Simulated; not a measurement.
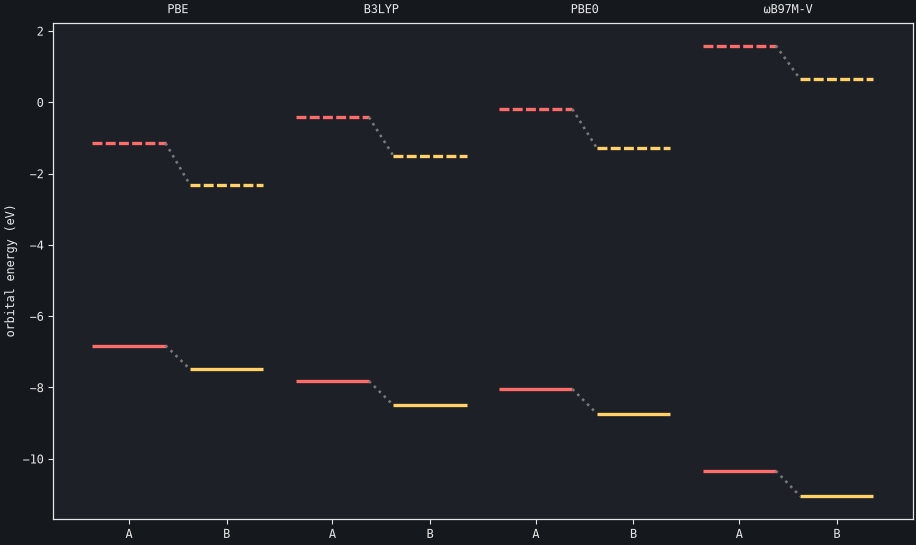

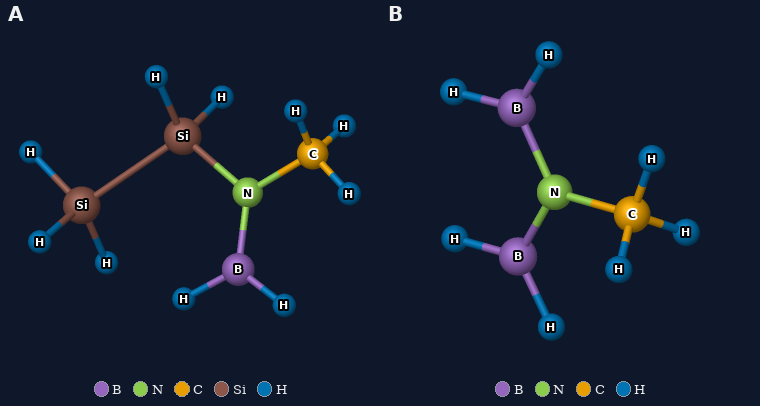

One change: A, CH₁₀BNSi₂ (SMILES BN(C)[SiH2][SiH3]), becomes B, CH₇B₂N (SMILES BN(B)C). Si₂H₅ on N is replaced by BH₂. HOMO (solid) and LUMO (dashed) computed in def2-TZVPP at PBE0-D4/def2-TZVP geometries, both minima by their frequencies, gas phase. Empty levels above zero depend strongly on the basis.

### What does the change do to HOMO and LUMO?

PBE: the HOMO falls by 0.67 eV, the LUMO falls by 1.17 eV, and the separation goes from 5.67 to 5.17 eV. B3LYP: the HOMO falls by 0.68 eV, the LUMO falls by 1.08 eV, and the separation goes from 7.40 to 7.00 eV. PBE0: the HOMO falls by 0.69 eV, the LUMO falls by 1.09 eV, and the separation goes from 7.85 to 7.45 eV. ωB97M-V: the HOMO falls by 0.71 eV, the LUMO falls by 0.94 eV, and the separation goes from 11.93 to 11.70 eV.

### Do the functionals agree on the effect?

They agree on the direction for both levels; the HOMO shift lies between −0.71 and −0.67 eV and the LUMO shift between −1.17 and −0.94 eV, while the separations themselves differ by up to 6.5 eV between functionals.

Known limits of this run: one conformer of each flexible molecule.
